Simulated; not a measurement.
**BSiH₅ (charge −1): geometry relaxation**

BSiH₅, charge −1, multiplicity 2, computed with r2SCAN/def2-SVP, UKS.

The geometry comes from this level: PBE0-D4/def2-TZVP. Figures and captions count atoms from 1; the log counts them from 0 in places.

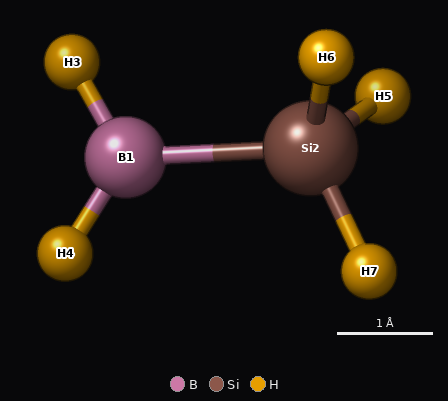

The starting structure (ball-and-stick view, seen at a tilt; atoms are numbered from 1 in the order of the input). Bond lengths as drawn: B–H 1.19 to 1.20 Å, B–Si 2.01 Å and H–Si 1.49 Å.

Input file
```yaml
crystal:
  periodic: [false, false, false]
  atoms:
    - {symbol: B, position_ang: [-0.043200, -1.189000, 0.204300]}
    - {symbol: Si, position_ang: [0.089100, 0.785300, -0.148500]}
    - {symbol: H, position_ang: [-1.126000, -1.690600, 0.290100]}
    - {symbol: H, position_ang: [0.906400, -1.902500, 0.335400]}
    - {symbol: H, position_ang: [-0.616000, 1.093400, -1.427200]}
    - {symbol: H, position_ang: [-0.623600, 1.516700, 0.939600]}
    - {symbol: H, position_ang: [1.474500, 1.318800, -0.239500]}
basis:
  gaussian:
    orbitals: def2-SVP
total_charge: -1
magnetization:
  spin_polarized: true
  initial_magnetization: 1
hamiltonian:
  xc: {name: r2SCAN}
relax: {}
```

Command:
```bash
dft run in.yaml --threads 1 --pin off --max-ram 3480MiB --events-out events.jsonl --progress --plain --runs-dir runs
```

Log
```
The last accepted step is kept in runs//last_step.txt (removed where the run ends without a failure and the disk answers)
Functional definition: r2SCAN
  name "r2SCAN"
  parameter k0 = 0.174
  parameter k1 = 0.065
  parameter a1 = 4.9479
  exchange = r2scan_x(k0 = k0, k1 = k1, a1 = a1)
  correlation = r2scan_c
640 factors; their error is unknown
mean field evaluation 1: about -8628.4847 eV, gradient 1.4e1 eV
mean field evaluation 2: about -8627.9129 eV, gradient 1.6e1 eV
mean field evaluation 4: about -8630.0397 eV, gradient 3.1e-1 eV
mean field evaluation 8: about -8630.0020 eV, gradient 6.6e-2 eV
mean field -8630.00203103 eV, -317.1467250147 hartree, gradient 5.0e-5 eV, S^2 0.756538; 0 other end points of the search recorded, 0 dependent functions left out
the calculation of the forces begins
reference -8630.00204171 eV, -317.1467254074 hartree; 13, 12 occupied and 44, 45 virtual orbitals, 640 factors
relax step   1: F+E_penalty+E_count = -8630.00203103 eV  Δ(F+E_penalty+E_count) = +0.000e0 eV  max|allowed force component| = 2.273e0 eV/Å  Δτ_max = 0.0000 Å  (27 SCF iters, accepted)
these checks for a lower state are left out or cut short: starts, cluster_reference, orbital_swaps, neighbouring_geometries, increment
640 factors; their error is unknown
mean field evaluation 16: about -8630.1387 eV, gradient 4.3e0 eV
mean field -8630.20744999 eV, -317.1542740225 hartree, gradient 1.8e-5 eV, S^2 0.756442; 0 other end points of the search recorded, 0 dependent functions left out
the calculation of the forces begins
reference -8630.20746067 eV, -317.1542744151 hartree; 13, 12 occupied and 44, 45 virtual orbitals, 640 factors
relax step   2: F+E_penalty+E_count = -8630.20744999 eV  Δ(F+E_penalty+E_count) = -2.054e-1 eV  max|allowed force component| = 5.099e-1 eV/Å  Δτ_max = 0.1995 Å  (30 SCF iters, accepted)
these checks for a lower state are left out or cut short: starts, cluster_reference, orbital_swaps, neighbouring_geometries, increment
640 factors; their error is unknown
mean field -8630.23604893 eV, -317.1553250141 hartree, gradient 2.2e-5 eV, S^2 0.756435; 0 other end points of the search recorded, 0 dependent functions left out
the calculation of the forces begins
reference -8630.23605961 eV, -317.1553254064 hartree; 13, 12 occupied and 44, 45 virtual orbitals, 640 factors
relax step   3: F+E_penalty+E_count = -8630.23604893 eV  Δ(F+E_penalty+E_count) = -2.860e-2 eV  max|allowed force component| = 1.725e-1 eV/Å  Δτ_max = 0.0592 Å  (31 SCF iters, accepted)
these checks for a lower state are left out or cut short: starts, cluster_reference, orbital_swaps, neighbouring_geometries, increment
640 factors; their error is unknown
mean field evaluation 32: about -8630.2396 eV, gradient 6.9e-2 eV
mean field -8630.23961023 eV, -317.1554558893 hartree, gradient 2.1e-5 eV, S^2 0.756423; 0 other end points of the search recorded, 0 dependent functions left out
the calculation of the forces begins
reference -8630.23962088 eV, -317.1554562807 hartree; 13, 12 occupied and 44, 45 virtual orbitals, 640 factors
relax step   4: F+E_penalty+E_count = -8630.23961023 eV  Δ(F+E_penalty+E_count) = -3.561e-3 eV  max|allowed force component| = 9.862e-2 eV/Å  Δτ_max = 0.0405 Å  (31 SCF iters, accepted)
these checks for a lower state are left out or cut short: starts, cluster_reference, orbital_swaps, neighbouring_geometries, increment
640 factors; their error is unknown
mean field -8630.24012505 eV, -317.1554748087 hartree, gradient 1.1e-5 eV, S^2 0.756417; 0 other end points of the search recorded, 0 dependent functions left out
the calculation of the forces begins
reference -8630.24013572 eV, -317.1554752009 hartree; 13, 12 occupied and 44, 45 virtual orbitals, 640 factors
relax step   5: F+E_penalty+E_count = -8630.24012505 eV  Δ(F+E_penalty+E_count) = -5.148e-4 eV  max|allowed force component| = 5.163e-3 eV/Å  Δτ_max = 0.0129 Å  (25 SCF iters, accepted)
```

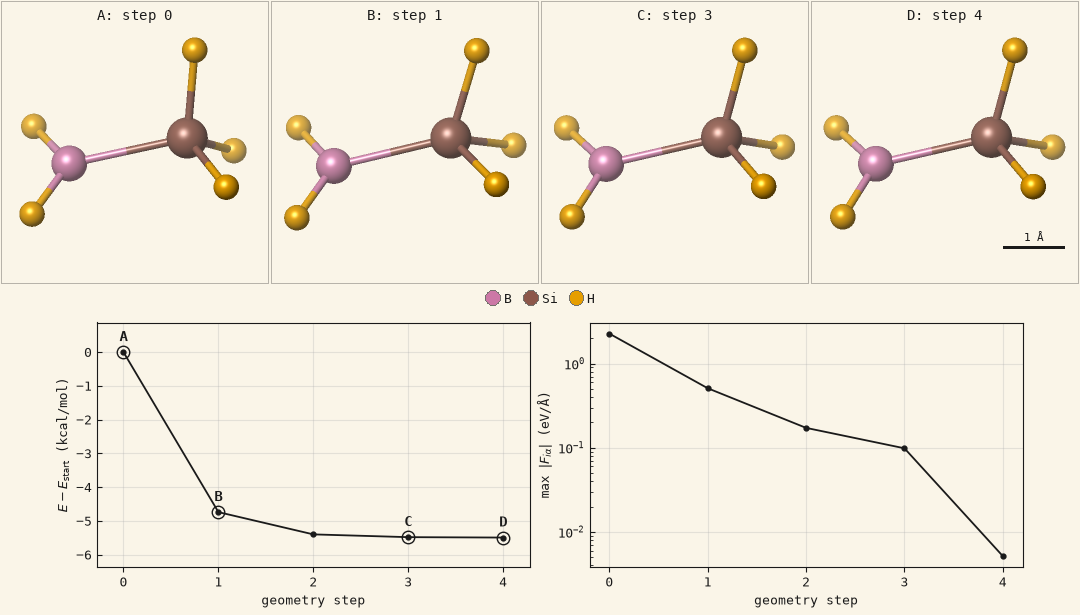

Frames of the relaxation (ball-and-stick view, seen at a tilt) above the curves, on which the letters mark them (the first geometry is step 0 here and step 1 in the log).

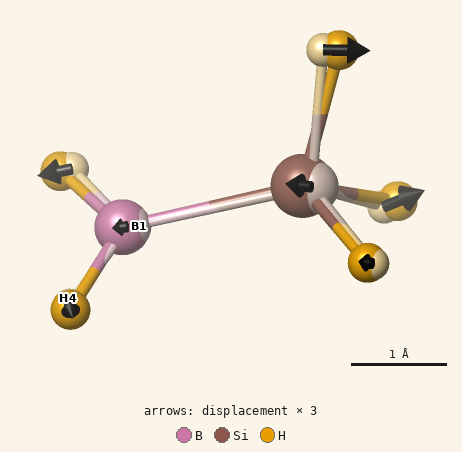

Start (faint) and end (solid) with the displacements as black arrows, magnified 3 times (ball-and-stick view, seen at a tilt). The two geometries are laid on each other by the best rigid fit. Over 4 geometry steps the energy falls by 5.49 kcal/mol. Largest force component: 2.3 eV/Å at the start, 0.0052 eV/Å at the end. The largest moves after the best rigid fit, 0.17 Å, are those of H5 and H6. Largest moves by element: H 0.17 Å, Si 0.11 Å, B 0.06 Å. Distances before and after: Si2–H5 1.492 → 1.536 Å, B1–Si2 2.010 → 1.971 Å, Si2–H7 1.487 → 1.524 Å, B1–H3 1.196 → 1.227 Å. Among the angles that change: B1–Si2–H5 108.8° → 119.2°, H5–Si2–H6 107.3° → 97.9°, H5–Si2–H7 108.3° → 100.9°. (Atoms are counted from 1 in the order of the input.)

```
640 factors; their error is unknown
mean field -8630.24012505 eV, -317.1554748087 hartree, gradient 1.1e-5 eV, S^2 0.756417; 1 other end points of the search recorded, 0 dependent functions left out
the calculation of the forces begins
reference -8630.24013572 eV, -317.1554752009 hartree; 13, 12 occupied and 44, 45 virtual orbitals, 640 factors
Total energy: -8630.24013572 eV, -317.1554752009 hartree
Atom 0 at    -0.055973    -1.244371     0.214077 Å, force    -0.003942    -0.003906     0.000682 eV/Å
Atom 1 at     0.037595     0.693733    -0.132289 Å, force    -0.005135     0.005163    -0.000942 eV/Å
Atom 2 at    -1.137151    -1.815919     0.312411 Å, force     0.004971     0.001857    -0.000324 eV/Å
Atom 3 at     0.974386    -1.896068     0.334535 Å, force    -0.000135    -0.000243     0.000050 eV/Å
Atom 4 at    -0.597484     1.258280    -1.411611 Å, force     0.002694    -0.000573     0.004007 eV/Å
Atom 5 at    -0.604741     1.666157     0.867985 Å, force     0.002725    -0.001913    -0.003537 eV/Å
Atom 6 at     1.444569     1.270289    -0.230909 Å, force    -0.001179    -0.000386     0.000062 eV/Å
Dipole moment:     0.032746     0.537374    -0.096003 e Å
```

Trajectory as extended XYZ (Å, eV, eV/Å), 5 frames, from step=1 to step=5
```
7
Properties=species:S:1:pos:R:3:forces:R:3 step=1 energy=-8630.00203
B    -0.0432   -1.1890    0.2043    0.3578   0.8542  -0.1519
Si    0.0891    0.7853   -0.1485   -0.2674  -2.2732   0.4043
H    -1.1260   -1.6906    0.2901   -0.7204  -0.2237   0.0374
H     0.9064   -1.9025    0.3354    0.6332  -0.3829   0.0708
H    -0.6160    1.0934   -1.4272   -0.1723   0.7382  -0.3794
H    -0.6236    1.5167    0.9396   -0.1746   0.8250   0.1002
H     1.4745    1.3188   -0.2395    0.3437   0.4623  -0.0815
7
Properties=species:S:1:pos:R:3:forces:R:3 step=2 energy=-8630.20745
B    -0.0188   -1.2825    0.2210   -0.1730   0.5099  -0.0919
Si    0.0506    0.6810   -0.1300   -0.1692   0.0921  -0.0172
H    -1.1293   -1.7788    0.3059   -0.1359  -0.1382   0.0242
H     0.9603   -1.9930    0.3517    0.1666   0.0272  -0.0043
H    -0.6039    1.2892   -1.3916    0.0397  -0.2424   0.0155
H    -0.6110    1.6882    0.8385    0.0394  -0.2325   0.0699
H     1.4133    1.3279   -0.2413    0.2325  -0.0161   0.0037
7
Properties=species:S:1:pos:R:3:forces:R:3 step=3 energy=-8630.23605
B    -0.0401   -1.2504    0.2152   -0.0234   0.1725  -0.0310
Si    0.0543    0.6952   -0.1325   -0.0831  -0.0632   0.0111
H    -1.1445   -1.7739    0.3049   -0.0169  -0.0534   0.0095
H     0.9632   -1.9359    0.3415    0.0538  -0.0162   0.0031
H    -0.6035    1.2352   -1.4160    0.0338   0.0085   0.0750
H    -0.6109    1.6461    0.8800    0.0343  -0.0180  -0.0731
H     1.4426    1.3158   -0.2390    0.0015  -0.0301   0.0054
7
Properties=species:S:1:pos:R:3:forces:R:3 step=4 energy=-8630.23961
B    -0.0524   -1.2409    0.2135   -0.0037  -0.0986   0.0176
Si    0.0392    0.6956   -0.1326   -0.0015  -0.0195   0.0035
H    -1.1349   -1.8127    0.3119    0.0092   0.0279  -0.0050
H     0.9704   -1.9082    0.3366   -0.0155   0.0553  -0.0100
H    -0.5978    1.2571   -1.4096   -0.0105   0.0082  -0.0235
H    -0.6051    1.6644    0.8665   -0.0107   0.0158   0.0191
H     1.4418    1.2768   -0.2321    0.0328   0.0108  -0.0018
7
Properties=species:S:1:pos:R:3:forces:R:3 step=5 energy=-8630.24013
B    -0.0560   -1.2444    0.2141   -0.0039  -0.0039   0.0007
Si    0.0376    0.6937   -0.1323   -0.0051   0.0052  -0.0009
H    -1.1372   -1.8159    0.3124    0.0050   0.0019  -0.0003
H     0.9744   -1.8961    0.3345   -0.0001  -0.0002   0.0001
H    -0.5975    1.2583   -1.4116    0.0027  -0.0006   0.0040
H    -0.6047    1.6662    0.8680    0.0027  -0.0019  -0.0035
H     1.4446    1.2703   -0.2309   -0.0012  -0.0004   0.0001
```

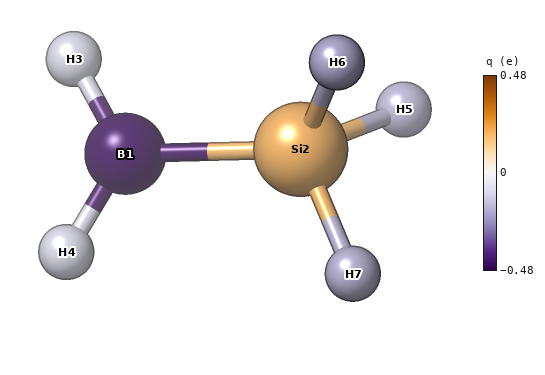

Mulliken charges, as the colour of each atom (ball-and-stick view, seen at a tilt; atoms are numbered from 1 in the order of the input). By element: B −0.46, Si +0.20 and H −0.19 to −0.09 e.

Key numbers

```csv
quantity,value
outcome,converged
total energy,−317.155475 hartree
basis functions,57
largest force,0.007 eV/Å
⟨S²⟩,0.756
SCF solution under orbital rotations,stable
hardware,"1 thread of Arm Neoverse V2, 112 GiB of memory available, shared host"
wall time,20 s
peak memory,0.14 GiB
```
